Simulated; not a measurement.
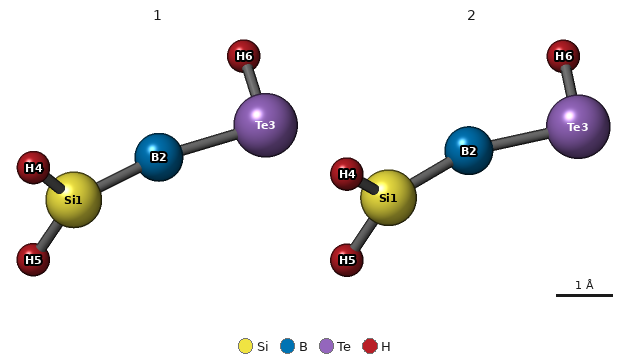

Two geometries of BSiH3Te, drawn at one scale. One is the start of a relaxation, the other its converged end. The picture is a ball-and-stick view, seen from a free direction.

Computed with UKS PBE0/def2-SVP. Set-up: collinear spin; force threshold 0.02 eV/Å; at most 50 steps.

**Which of the two is the end point?**

Structure 1 is the relaxed one. The run was meant to prepare an end point of a later path (hydrogen shift) calculation, from a guessed geometry; whether the relaxed structure still is that end point isn't judged here. B2 moves most after the best rigid fit: 0.17 Å. By element the largest moves are B 0.17 Å, H 0.12 Å, Si 0.05 Å, Te 0.04 Å. Near-neighbour distances that change, for instance: Si1–H4 1.468 → 1.486 Å, B2–Te3 2.038 → 2.053 Å, Si1–B2 1.820 → 1.831 Å, Te3–H6 1.687 → 1.680 Å. Among the angles between lasting bonds that change: Si1–B2–Te3 158.4° → 167.9°, H4–Si1–H5 106.6° → 115.4°, B2–Si1–H4 126.4° → 121.9°. Over 6 accepted moves (8 points after the start) the energy falls by 6.51 kJ/mol. Largest force component: 0.37 eV/Å at the start, 0.016 eV/Å at the end. The line search rejected the trial steps at points 3, 5 of the run, counted from 0.

Time and hardware: the PBE0/def2-SVP relaxation behind this (6 atoms in its input) took 32 s of wall time on 2 threads of Intel Xeon Platinum 8488C (Sapphire Rapids), with a peak memory of 0.21 GiB. The command was `dft run input.yaml --threads 2 --pin off --max-ram 3072MiB --backend cpu --events-out ev --progress --plain --runs-dir out`. The host was shared with other jobs. The program was a development build.
